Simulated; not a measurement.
SiPNH$_{4}$S: several calculations on one system

## 1. Relaxation

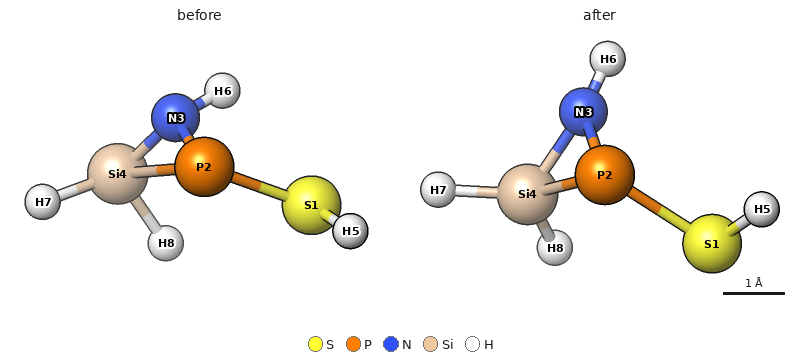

The structure of SiPNH4S before (left) and after (right) a relaxation, at one scale.

A ball-and-stick model, seen at a tilt.

The run was meant to prepare an end point of a later path (torsion) calculation, from a guessed geometry; whether the relaxed structure still is that end point isn't judged here.

These are results of an electronic-structure code, RHF/def2-SVP, not measurements. Set-up: no spin polarisation; force threshold 0.015 eV/Å; at most 40 steps.

**What changed between the two?**

The largest move after the best rigid fit is that of S1, 0.67 Å. Largest moves by element: S 0.67 Å, H 0.58 Å, Si 0.50 Å, N 0.20 Å, P 0.15 Å. Some distances before and after: P2–Si4 2.607 → 2.212 Å, P2–N3 1.605 → 1.740 Å, S1–P2 2.052 → 2.166 Å, N3–Si4 1.590 → 1.695 Å. Bond angles that change, for instance: Si4–N3–H6 116.3° → 147.2°, P2–N3–Si4 109.4° → 80.2°, P2–Si4–H8 94.8° → 120.6°. Among other motions, torsion angles change about S1–P2 by about 45°. After 13 accepted moves (15 points after the start) the energy has fallen by 301.1 kJ/mol. Largest force component: 6.3 eV/Å at the start, 0.006 eV/Å at the end. The line search rejected the trial steps at points 9, 14 of the run, counted from 0.

Limits of the set-up: Hartree-Fock leaves out electron correlation.

## 2. Relaxation

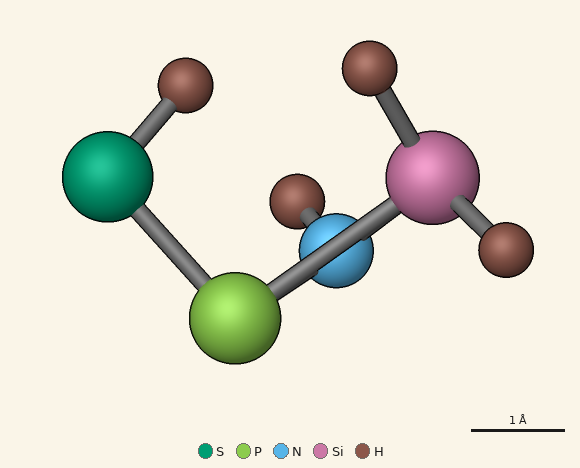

Starting structure of SiPNH4S. A ball-and-stick model, seen at a tilt.

The run was meant to prepare an end point of a later path (torsion) calculation, from a guessed geometry; whether the relaxed structure still is that end point isn't judged here.

Level of theory: RHF/def2-SVP.

The input:
```yaml
crystal:
  periodic: [false, false, false]
  atoms:
    - { symbol: S, position_ang: [-1.2724, 1.4234, -0.3534] }
    - { symbol: P, position_ang: [0.6777, 0.8702, -0.6733] }
    - { symbol: "N", position_ang: [0.78198, 1.6029, -2.09711] }
    - { symbol: Si, position_ang: [1.40815, 3.05109, -1.90046] }
    - { symbol: H, position_ang: [-1.3715, 2.4027, -1.3367] }
    - { symbol: H, position_ang: [-0.08103, 1.55511, -2.62889] }
    - { symbol: H, position_ang: [2.75107, 3.13525, -1.35483] }
    - { symbol: H, position_ang: [0.43979, 3.94619, -1.15469] }
basis:
  gaussian: { orbitals: def2-SVP }
hamiltonian:
  xc: hf
relax:
  f_tol: 0.015
  max_steps: 40
output:
  orbitals: {}
```

Run as
```bash
dft run input.yaml --threads 1 --pin off --max-ram 2048MiB --backend cpu --events-out ev --progress --plain --runs-dir out
```

**What does the optimiser find from here?**

H6 moves most after the best rigid fit: 0.99 Å. Largest moves by element: H 0.99 Å, Si 0.47 Å, S 0.30 Å, N 0.26 Å, P 0.20 Å. Some distances before and after: P2–Si4 2.607 → 2.211 Å, P2–N3 1.605 → 1.737 Å, S1–P2 2.052 → 2.162 Å, N3–Si4 1.590 → 1.697 Å. Among the angles between lasting bonds that change: Si4–N3–H6 116.3° → 148.3°, P2–N3–Si4 109.4° → 80.2°, P2–Si4–H7 97.5° → 123.3°. Among other motions, torsion angles change about S1–P2 by about 25°. The energy falls by 324.5 kJ/mol in 15 accepted moves (16 points after the start). Largest force component: 6.3 eV/Å at the start, 0.0088 eV/Å at the end. The line search rejected the trial step at point 7 of the run, counted from 0. The run took 89 s on 1 thread of Intel(R) Xeon(R) Processor @ 2.50GHz (Skylake/Cascade Lake), with other jobs on the host, peak memory 0.17 GiB.

The structure at the end:

```xyz
8

S    -1.5402    1.3382   -0.2470
P     0.5325    0.9795   -0.7472
N     0.7729    1.5864   -2.3567
Si    1.3420    2.9094   -1.4599
H    -1.6677    2.6250   -0.5850
H     0.5872    1.1827   -3.2519
H     2.7795    3.2300   -1.4693
H     0.5277    4.1356   -1.3824
```

The end point in the same view:

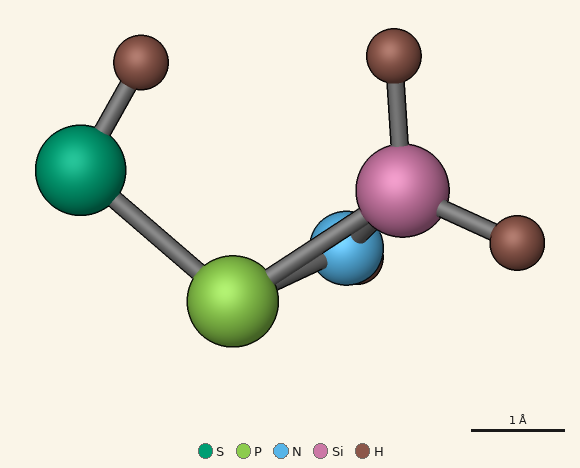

Limits of the set-up: Hartree-Fock leaves out electron correlation.

## 3. Path

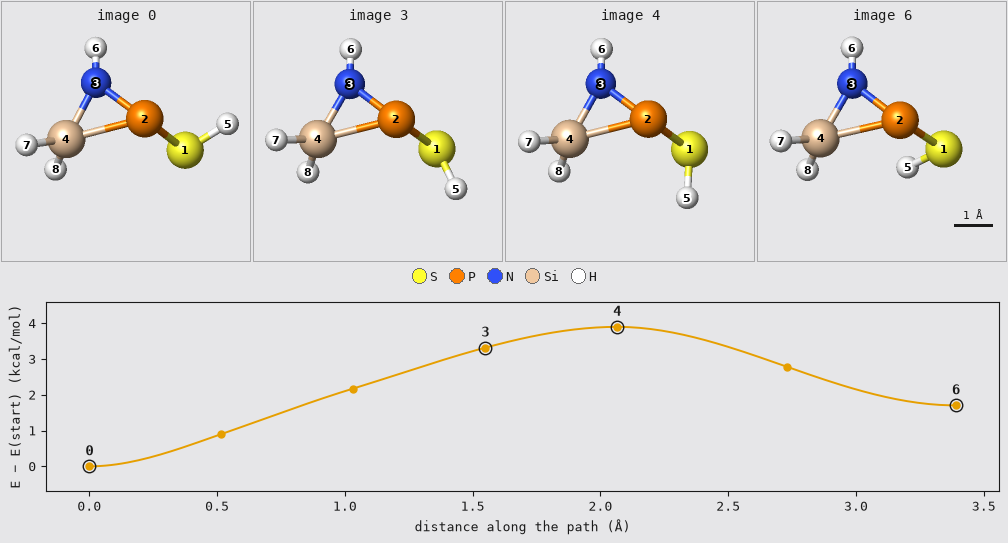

A nudged-elastic-band calculation for SiPNH$_{4}$S. Images are numbered from 0 (start) to 6 (end). Style: ball-and-stick. Shown at a tilt.

Computed with RHF/def2-SVP. Run with 5 movable images; climbing image; force threshold 0.03 eV/Å; iteration limit 59; starting path through a guess of the saddle point.

Q: What happens along the path, and what is the barrier?

A: The energy climbs by 3.90 kcal/mol to image 4 and then falls by 2.20 kcal/mol, so the end point sits at +1.70 kcal/mol. The motion is a rotation about the S1–P2 bond by about 200°. No bond forms or breaks between the ends. Among the angles between lasting bonds that change up to the highest image: S1–P2–N3 106.2° → 103.2°. The band is converged. At the top, the vibrational analysis gives one imaginary mode (184i cm⁻¹), as a transition state must have.

Limits of the set-up: Hartree-Fock leaves out electron correlation.

The run took 9.8 min on 1 thread of Intel(R) Xeon(R) Processor @ 2.50GHz (Skylake/Cascade Lake), with other jobs on the host, peak memory 0.21 GiB.
